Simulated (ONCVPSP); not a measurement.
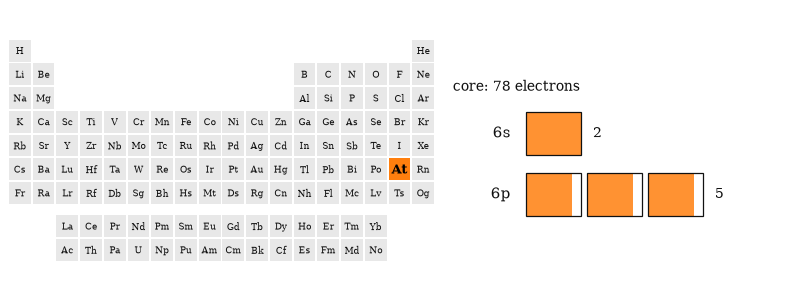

Left, the place of astatine in the periodic table; right, the valence shells of the reference configuration: a box for each of the 2l + 1 orbitals, shaded by the share of the shell that is filled, with the electron count at the right.

Run report: At, pseudopotential generation

Astatine (At, Z = 85), core [Xe] 4f14 5d10, reference valence 6s2 6p5, valence charge 7. Level asked for: ONCV potential, PBEsol, scalar-relativistic, made with ONCVPSP 4.0.1.

## Input file
```
# ATOM AND REFERENCE CONFIGURATION
# atsym  z   nc   nv     iexc    psfile
  At 85.00   13    2  -116133      upf
#
#   n    l    f
    1    0    2.00
    2    0    2.00
    2    1    6.00
    3    0    2.00
    3    1    6.00
    3    2   10.00
    4    0    2.00
    4    1    6.00
    4    2   10.00
    4    3   14.00
    5    0    2.00
    5    1    6.00
    5    2   10.00
    6    0    2.00
    6    1    5.00
#
# PSEUDOPOTENTIAL AND OPTIMIZATION
# lmax
    2
#
#   l,   rc,      ep,       ncon, nbas, qcut
    0    1.85    0.00    3    6    3.60
    1    1.60    0.00    3    6    4.60
    2    1.40    0.33    4    7    7.80
#
# LOCAL POTENTIAL
# lloc, lpopt,  rc(5),   dvloc0
    4    5    1.05    0.00
#
# VANDERBILT-KLEINMAN-BYLANDER PROJECTORs
# l, nproj, debl
    0    2    1.20
    1    2    2.80
    2    2    0.50
#
# MODEL CORE CHARGE
# icmod, fcfact, rcfact
    3    5.75    1.05
#
# LOG DERIVATIVE ANALYSIS
# epsh1, epsh2, depsh
   -2.00    5.00    0.02
#
# OUTPUT GRID
# rlmax, drl
    6.00    0.01
#
# TEST CONFIGURATIONS
# ncnf
    4
# nvcnf
#   n    l    f
    2
    6    0    2.00
    6    1    4.00
#
    2
    6    0    2.00
    6    1    3.00
#
    2
    6    0    2.00
    6    1    2.00
#
    2
    6    0    1.00
    6    1    5.00
#
```

Hardware: 1 CPU thread, shared host.

Run as:
```bash
oncvpsp.x < At.dat > At.out
```

## Output (extracts)
```
ONCVPSP  (Optimized Norm-Conservinng Vanderbilt PSeudopotential)
scalar-relativistic version 4.0.1

#   n    l    f        energy (Ha)
    1    0    2.00    -3.5247221E+03
    2    0    2.00    -6.3900074E+02
    2    1    6.00    -5.4334148E+02
    3    0    2.00    -1.5590120E+02
    3    1    6.00    -1.2877427E+02
    3    2   10.00    -1.0241225E+02
    4    0    2.00    -3.6704663E+01
    4    1    6.00    -2.7823662E+01
    4    2   10.00    -1.7951530E+01
    4    3   14.00    -7.1486725E+00
    5    0    2.00    -6.8545961E+00
    5    1    6.00    -4.2915301E+00
    5    2   10.00    -1.4552240E+00
    6    0    2.00    -7.1423408E-01
    6    1    5.00    -2.4596091E-01

Reference configufation results
  iterations    25
  all-electron total energy (Ha)   -2.28619915D+04

Begin loop to  construct optimized pseudo wave functions
and semi-local pseudopoentials for all angular momenta

   Wellstate for l =  0  n =  7
     eigenvalue =   0.4858
     asymptotic potential =   0.9858
     half-point radius =  3.9235

Calculating optimized projector #   1

 for l=   0

    Fraction of norm inside rc  0.482301
    Optimizing pswf for qcut=   3.60 a_B^-1,  ecut=   6.49 Ha
    Residual kinetic energy error=  4.41D-03 Ha

    Energy error per electron        Cutoff
         Ha          eV             Ha
         0.01000     0.27211        5.60
         0.00100     0.02721       18.19
         0.00010     0.00272       30.13
         0.00001     0.00027       60.30

Calculating optimized projector #   2

 for l=   0

    Fraction of norm inside rc  0.147266
    Optimizing pswf for qcut=   3.60 a_B^-1,  ecut=   6.49 Ha
    Residual kinetic energy error=  4.44D-03 Ha

    Energy error per electron        Cutoff
         Ha          eV             Ha
         0.01000     0.27211        5.68
         0.00100     0.02721       11.68
         0.00010     0.00272       33.15
         0.00001     0.00027       60.34

   Wellstate for l =  1  n =  8
     eigenvalue =   2.5540
     asymptotic potential =   3.0540
     half-point radius =  3.7896

Calculating optimized projector #   1

 for l=   1

    Fraction of norm inside rc  0.106465
    Optimizing pswf for qcut=   4.60 a_B^-1,  ecut=  10.60 Ha
    Residual kinetic energy error=  5.62D-03 Ha

    Energy error per electron        Cutoff
         Ha          eV             Ha
         0.01000     0.27211        4.47
         0.00100     0.02721       42.38
         0.00010     0.00272       88.58

Calculating optimized projector #   2

 for l=   1

    Fraction of norm inside rc  0.088559
    Optimizing pswf for qcut=   4.60 a_B^-1,  ecut=  10.60 Ha
    Residual kinetic energy error=  2.49D-02 Ha

    Energy error per electron        Cutoff
         Ha          eV             Ha
         0.01000     0.27211       13.05
         0.00100     0.02721       52.18
         0.00010     0.00272       86.94

   Wellstate for l =  2  n =  6
     eigenvalue =   0.3300
     asymptotic potential =   0.8300
     half-point radius =  4.5682

   Wellstate for l =  2  n =  7
     eigenvalue =   0.8300
     asymptotic potential =   1.3300
     half-point radius =  5.7206

Calculating optimized projector #   1

 for l=   2

    Fraction of norm inside rc  0.048156
    Optimizing pswf for qcut=   7.79 a_B^-1,  ecut=  30.32 Ha
    Residual kinetic energy error=  1.32D+00 Ha
 ERROR pspot:  first pseudo wave function has node,          program will stop
 ERROR pspot: try changing psp parameters for this l
```

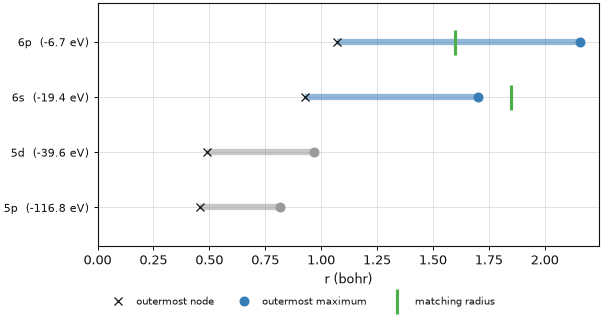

Outer shells of the all-electron reference atom: each bar runs from the outermost node (or the nucleus) to the outermost maximum of u(r); the tick is the radius chosen for the pseudo-wave. Shells without a tick have no pseudo-wave of their own. Levels, nodes and maxima are from ld1.x, scalar-relativistic.

- Radii against the shells: 6s: 1.85 bohr, outside the maximum; 6p: 1.60 bohr, between node and maximum.

## What the run reported

| quantity | value |
| --- | --- |
| outcome | ended with an error |
| wall time | 3.8 s |

## Diagnosis

The generator stopped with the message “ERROR pspot: first pseudo wave function has node, program will stop”. In words: the optimised pseudo-wave of the first projector has a node, so the radial equation cannot be inverted for a potential. It was at work on the d channel when it stopped.
